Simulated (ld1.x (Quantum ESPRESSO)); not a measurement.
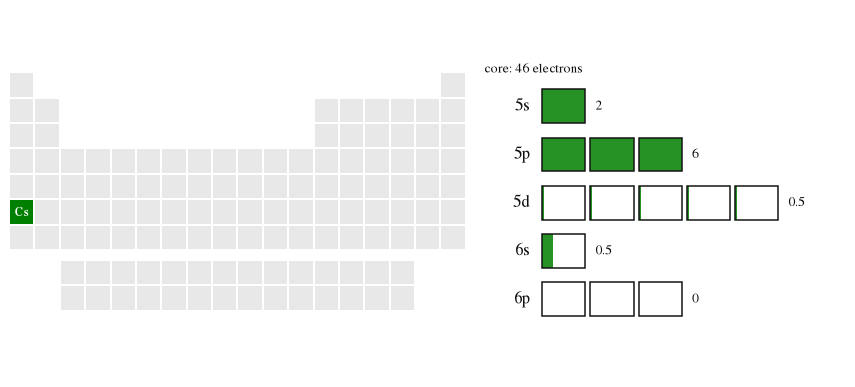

Left, the place of caesium in the periodic table; right, the valence shells of the reference configuration: a box for each of the 2l + 1 orbitals, shaded by the share of the shell that is filled, with the electron count at the right.

Pseudopotential generation for Cs (part 1 of 2)

- system: caesium (Cs, Z = 55), core [Kr] 4d10, reference valence 5s2 5p6 5d0.5 6s0.5 6p0, valence charge 9.
- method: PAW potential, PBE, fully relativistic, made with ld1.x (Quantum ESPRESSO) 7.5

## Input file
```
 &input
   title='Cs', zed=55., rel=2, dft='PBE', iswitch=3,
   config='[Xe] 5d0.5 6s0.5 6p0', rel_dist='average',
   nld=5, rlderiv=4.50, eminld=-4.0, emaxld=5.0, deld=0.02
 /
 &inputp
   pseudotype=3, lpaw=.true., tm=.true., lloc=-1, rcloc=2.35,
   nlcc=.true., new_core_ps=.true., rcore=2.72,
   which_augfun='PSQ', rmatch_augfun_nc=.true.,
   file_pseudopw='Cs.UPF', file_wfcaegen='ae.wfc', file_wfcncgen='nc.wfc', file_beta='beta', file_chi='chi', file_wfcusgen='us.wfc'
 /
6
5S  1  0   2.00   0.00  2.25  2.70  0.0
6S  2  0   0.50   0.00  2.25  2.70  0.0
5P  2  1   6.00   0.00  3.55  4.15  0.0
6P  3  1   0.00   0.00  3.55  4.15  0.0
5D  3  2   0.50   0.00  2.75  3.40  0.0
5D  3  2   0.00   0.40  2.75  3.40  0.0
 &test
   configts(1)='5s2 5p6 5d0.5 6s0.5 6p0'
 /
```

## Input of the test run
```
 &input
   title='Cs', zed=55., rel=2, dft='PBE', iswitch=2,
   config='[Xe] 5d0.5 6s0.5 6p0', rel_dist='average'
 /
 &test
   file_pseudo='Cs.UPF', nconf=8,
   configts(1)='5s2 5p6 5d0.5 6s0.5 6p0',
   configts(2)='5s2 5p6 5d0 6s1 6p0',
   configts(3)='5s2 5p6 5d0 6s0 6p0',
   configts(4)='5s2 5p6 5d0 6s0.5 6p0',
   configts(5)='5s2 5p6 5d0 6s0 6p1',
   configts(6)='5s1 5p6 5d0 6s1 6p0',
   configts(7)='5s2 5p5 5d0 6s1 6p0',
   configts(8)='5s2 5p6 5d1 6s0 6p0'
 /
```

Command:
```bash
ld1.x < Cs.in > Cs.out
```

## Output
```
     Program LD1 v.7.5
     --------------------------- All-electron run ----------------------------

     Cs
     dirac relativistic calculation

     atomic number is 55.00
     dft =PBE   lsd =0 sic =0 latt =0  beta=0.20 tr2=1.0E-14
     Exchange-correlation= PBE
                           (   1   4   3   4   0   0   0)
     mesh =1251 r(mesh) = 101.25750 a.u. xmin = -7.00 dx = 0.01250
     1 Ry =  13.60569312 eV, c = 137.03599908

     n l j   nl                  e(Ry)          e(Ha)          e(eV)
     Spin orbit split results
     1 0 0.5 1S 1( 2.00)     -2629.1897     -1314.5949    -35771.9489
     2 0 0.5 2S 1( 2.00)      -412.2618      -206.1309     -5609.1078
     2 1 0.5 2P 1( 2.00)      -387.8246      -193.9123     -5276.6228
     2 1 1.5 2P 1( 4.00)      -361.9328      -180.9664     -4924.3470
     3 0 0.5 3S 1( 2.00)       -85.7119       -42.8560     -1166.1702
     3 1 0.5 3P 1( 2.00)       -75.5085       -37.7543     -1027.3457
     3 1 1.5 3P 1( 4.00)       -70.5467       -35.2733      -959.8362
     4 0 0.5 4S 1( 2.00)       -16.1774        -8.0887      -220.1042
     4 1 0.5 4P 1( 2.00)       -12.5165        -6.2582      -170.2952
     4 1 1.5 4P 1( 4.00)       -11.5045        -5.7522      -156.5265
     3 2 1.5 3D 1( 4.00)       -52.6273       -26.3137      -716.0313
     3 2 2.5 3D 1( 6.00)       -51.5740       -25.7870      -701.7001
     5 0 0.5 5S 1( 2.00)        -1.9653        -0.9827       -26.7397
     5 1 0.5 5P 1( 2.00)        -1.0801        -0.5401       -14.6956
     5 1 1.5 5P 1( 4.00)        -0.9607        -0.4803       -13.0705
     4 2 1.5 4D 1( 4.00)        -5.5544        -2.7772       -75.5721
     4 2 2.5 4D 1( 6.00)        -5.3865        -2.6933       -73.2873
     5 2 1.5 5D 1( 0.20)        -0.0359        -0.0180        -0.4890
     5 2 2.5 5D 1( 0.30)        -0.0334        -0.0167        -0.4546
     6 0 0.5 6S 1( 0.50)        -0.1573        -0.0787        -2.1408
     6 1 0.5 6P 1( 0.00)        -0.0642        -0.0321        -0.8738
     6 1 1.5 6P 1( 0.00)        -0.0596        -0.0298        -0.8114
     Averaged results
     1 0     1S 1( 2.00)     -2629.1897     -1314.5949    -35771.9489
     2 0     2S 1( 2.00)      -412.2618      -206.1309     -5609.1078
     2 1     2P 1( 6.00)      -370.5634      -185.2817     -5041.7723
     3 0     3S 1( 2.00)       -85.7119       -42.8560     -1166.1702
     3 1     3P 1( 6.00)       -72.2006       -36.1003      -982.3394
     4 0     4S 1( 2.00)       -16.1774        -8.0887      -220.1042
     4 1     4P 1( 6.00)       -11.8418        -5.9209      -161.1161
     3 2     3D 1(10.00)       -51.9953       -25.9977      -707.4326
     5 0     5S 1( 2.00)        -1.9653        -0.9827       -26.7397
     5 1     5P 1( 6.00)        -1.0005        -0.5002       -13.6122
     4 2     4D 1(10.00)        -5.4537        -2.7268       -74.2012
     5 2     5D 1( 0.50)        -0.0344        -0.0172        -0.4684
     6 0     6S 1( 0.50)        -0.1573        -0.0787        -2.1408
     6 1     6P 1( 0.00)        -0.0612        -0.0306        -0.8322

     final scf error:  6.3E-15 reached in  29 iterations

     Etot =  -15580.497294 Ry,   -7790.248647 Ha, -211983.464883 eV

     Ekin =   16592.935056 Ry,    8296.467528 Ha,  225758.382379 eV
     Encl =  -37887.514391 Ry,  -18943.757195 Ha, -515485.893992 eV
     Eh   =    6099.443730 Ry,    3049.721865 Ha,   82987.159605 eV
     Exc  =    -385.361688 Ry,    -192.680844 Ha,   -5243.112875 eV

     normalization and overlap integrals

     s(1S/1S) =  1.000000  <r> =   0.0261  <r2> =    0.0009  r(max) =   0.0169
     s(2S/2S) =  1.000000  <r> =   0.1117  <r2> =    0.0148  r(max) =   0.0947
     s(2P/2P) =  1.000000  <r> =   0.0940  <r2> =    0.0109  r(max) =   0.0728
     s(2P/2P) =  1.000000  <r> =   0.0999  <r2> =    0.0122  r(max) =   0.0775
     s(3S/3S) =  1.000000  <r> =   0.2987  <r2> =    0.1021  r(max) =   0.2739
     s(3P/3P) =  1.000000  <r> =   0.2887  <r2> =    0.0969  r(max) =   0.2606
     s(3P/3P) =  1.000000  <r> =   0.3005  <r2> =    0.1047  r(max) =   0.2705
     s(4S/4S) =  1.000000  <r> =   0.6947  <r2> =    0.5450  r(max) =   0.6409
     s(4P/4P) =  1.000000  <r> =   0.7206  <r2> =    0.5912  r(max) =   0.6572
     s(4P/4P) =  1.000000  <r> =   0.7481  <r2> =    0.6370  r(max) =   0.6823
     s(3D/3D) =  1.000000  <r> =   0.2714  <r2> =    0.0871  r(max) =   0.2187
     s(3D/3D) =  1.000000  <r> =   0.2751  <r2> =    0.0894  r(max) =   0.2215
     s(5S/5S) =  1.000000  <r> =   1.7429  <r2> =    3.4264  r(max) =   1.5375
     s(5P/5P) =  1.000000  <r> =   2.0236  <r2> =    4.6755  r(max) =   1.7206
     s(5P/5P) =  1.000000  <r> =   2.1214  <r2> =    5.1443  r(max) =   1.8088
     s(4D/4D) =  1.000000  <r> =   0.8307  <r2> =    0.8037  r(max) =   0.7172
     s(4D/4D) =  1.000000  <r> =   0.8411  <r2> =    0.8239  r(max) =   0.7263
     s(5D/5D) =  1.000000  <r> =   6.4329  <r2> =   54.9632  r(max) =   3.3793
     s(5D/5D) =  1.000000  <r> =   6.7187  <r2> =   59.7777  r(max) =   3.5972
     s(6S/6S) =  1.000000  <r> =   5.7364  <r2> =   37.7139  r(max) =   4.7359
     s(6P/6P) =  1.000000  <r> =   8.1864  <r2> =   77.3246  r(max) =   6.7205
     s(6P/6P) =  1.000000  <r> =   8.5292  <r2> =   83.7966  r(max) =   6.9773

     ------------------------ End of All-electron run ------------------------

     --------------------- Generating PAW atomic setup --------------------

      Generating local potential from pseudized AE potential:
      Matching radius rcloc =   2.3500

      Local pseudo, rcloc= 2.323 Estimated cut-off energy=     4.64 Ry

      Computing core charge for nlcc:

       r > 2.73 : true rho core
      Core charge pseudized with two Bessel functions
      Integrated core pseudo-charge :   0.27

     Fully relativistic calculation: |psi|^2

     Wfc 5S LC norm =  0.99984729 SC norm =  0.00015270 missing  0.00000000
     Speed at rcutus      0.358 a.u.,  v/c =  0.002611,  (v/c)^2 = -0.00000682

     Wfc 6S LC norm =  0.99998682 SC norm =  0.00001235 missing  0.00000083
     Speed at rcutus      0.204 a.u.,  v/c =  0.001490,  (v/c)^2 =  0.00000222

     Wfc 5P LC norm =  0.99988689 SC norm =  0.00011310 missing  0.00000001
     Speed at rcutus      0.126 a.u.,  v/c =  0.000921,  (v/c)^2 = -0.00000085

     Wfc 5P LC norm =  0.99989679 SC norm =  0.00010315 missing  0.00000006
     Speed at rcutus      0.134 a.u.,  v/c =  0.000978,  (v/c)^2 = -0.00000096

     Wfc 6P LC norm =  0.99999427 SC norm =  0.00000551 missing  0.00000023
     Speed at rcutus      0.150 a.u.,  v/c =  0.001094,  (v/c)^2 =  0.00000120

     Wfc 6P LC norm =  0.99999470 SC norm =  0.00000426 missing  0.00000104
     Speed at rcutus      0.134 a.u.,  v/c =  0.000980,  (v/c)^2 =  0.00000096

     Wfc 5D LC norm =  0.99998566 SC norm =  0.00001410 missing  0.00000024
     Speed at rcutus      0.290 a.u.,  v/c =  0.002116,  (v/c)^2 =  0.00000448

     Wfc 5D LC norm =  0.99998696 SC norm =  0.00001126 missing  0.00000177
     Speed at rcutus      0.281 a.u.,  v/c =  0.002049,  (v/c)^2 =  0.00000420
      Wfc-us  5S rcutus= 2.698  Estimated cut-off energy=     7.47 Ry
      Wfc-us  6S rcutus= 2.698  Estimated cut-off energy=    14.88 Ry
      Wfc-us  5P rcutus= 4.127  Estimated cut-off energy=     5.20 Ry
      Wfc-us  5P rcutus= 4.127  Estimated cut-off energy=     5.16 Ry
      Wfc-us  6P rcutus= 4.127  Estimated cut-off energy=     9.76 Ry
      Wfc-us  6P rcutus= 4.127  Estimated cut-off energy=     9.68 Ry
      Wfc-us  5D rcutus= 3.379  Estimated cut-off energy=     9.70 Ry
      Wfc-us  5D rcutus= 3.379  Estimated cut-off energy=     9.68 Ry
      Wfc-us  5D rcutus= 3.379  Estimated cut-off energy=    11.08 Ry
      Wfc-us  5D rcutus= 3.379  Estimated cut-off energy=    10.99 Ry

     Required augmentation: PSQ   radius:    4.150000

     Q pseudized with Bessel functions
     Expected ecutrho=      73.0449 due to l1=  0   l2=  2

     Estimated PAW energy = -417.002560 Ryd

     The PAW screened D coefficients
     4.38648     1.68985     0.00000     0.00000     0.00000     0.00000
     0.00000     0.00000     0.00000     0.00000
     1.68985     0.61224     0.00000     0.00000     0.00000     0.00000
     0.00000     0.00000     0.00000     0.00000
     0.00000     0.00000    -0.61089     0.00000     0.45285     0.00000
     0.00000     0.00000     0.00000     0.00000
     0.00000     0.00000     0.00000    -0.41776     0.00000     0.43065
     0.00000     0.00000     0.00000     0.00000
     0.00000     0.00000     0.45285     0.00000     0.48082     0.00000
     0.00000     0.00000     0.00000     0.00000
     0.00000     0.00000     0.00000     0.43065     0.00000     0.38958
     0.00000     0.00000     0.00000     0.00000
     0.00000     0.00000     0.00000     0.00000     0.00000     0.00000
     0.03252     0.00000     0.04524     0.00000
     0.00000     0.00000     0.00000     0.00000     0.00000     0.00000
     0.00000     0.03138     0.00000     0.04518
     0.00000     0.00000     0.00000     0.00000     0.00000     0.00000
     0.04524     0.00000     0.06666     0.00000
     0.00000     0.00000     0.00000     0.00000     0.00000     0.00000
     0.00000     0.04518     0.00000     0.06875

     The PAW descreened D coefficients (US)
     0.77232    -1.21758     0.00000     0.00000     0.00000     0.00000
     0.00000     0.00000     0.00000     0.00000
    -1.21758    -0.16337     0.00000     0.00000     0.00000     0.00000
     0.00000     0.00000     0.00000     0.00000
     0.00000     0.00000     2.52607     0.00000     0.02331     0.00000
     0.00000     0.00000     0.00000     0.00000
     0.00000     0.00000     0.00000     2.27983     0.00000     0.04104
     0.00000     0.00000     0.00000     0.00000
     0.00000     0.00000     0.02331     0.00000    -1.31860     0.00000
     0.00000     0.00000     0.00000     0.00000
     0.00000     0.00000     0.00000     0.04104     0.00000    -0.99882
     0.00000     0.00000     0.00000     0.00000
     0.00000     0.00000     0.00000     0.00000     0.00000     0.00000
     0.09628     0.00000    -0.58618     0.00000
     0.00000     0.00000     0.00000     0.00000     0.00000     0.00000
     0.00000     0.08222     0.00000     0.12774
     0.00000     0.00000     0.00000     0.00000     0.00000     0.00000
    -0.58618     0.00000     0.41402     0.00000
     0.00000     0.00000     0.00000     0.00000     0.00000     0.00000
     0.00000     0.12774     0.00000     0.26861

     ------------------- End of pseudopotential generation -------------------
```

(Continued in part 2.) Outcome of the run: generated.

The run behind this took 1.9 s of wall time on one thread (processor not recorded).
